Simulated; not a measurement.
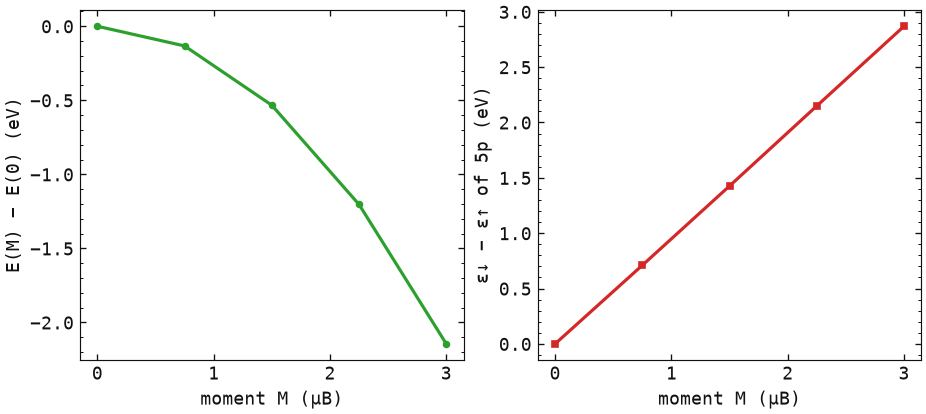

For Xe³⁺ in [Kr] 4d10 5s2 5p3, the spin moment of the 5p shell is fixed at a series of values. Method: scalar-relativistic Kohn-Sham, PBE, spin-polarised, spherical densities, finite nucleus; computed with the in-house radial solver. The plot shows the energy and the exchange splitting.

Question: What is the spin-polarisation energy, and which exchange integral follows?

Answer: The energy falls with the moment, to −2.14 eV at M = 3 μB, the largest moment run, in line with Hund's first rule (at fractional spins the functional's fractional-spin error adds to the fall). A fit E = −I M²/4 gives an exchange integral I of about 0.95 eV, and the exchange splitting grows nearly in proportion to M, to 2.87 eV (0.96 eV per μB).

Time and hardware: 5 timed runs behind this needed 0.27 to 0.29 s of wall time each (median 0.27 s), on one thread (processor not recorded).
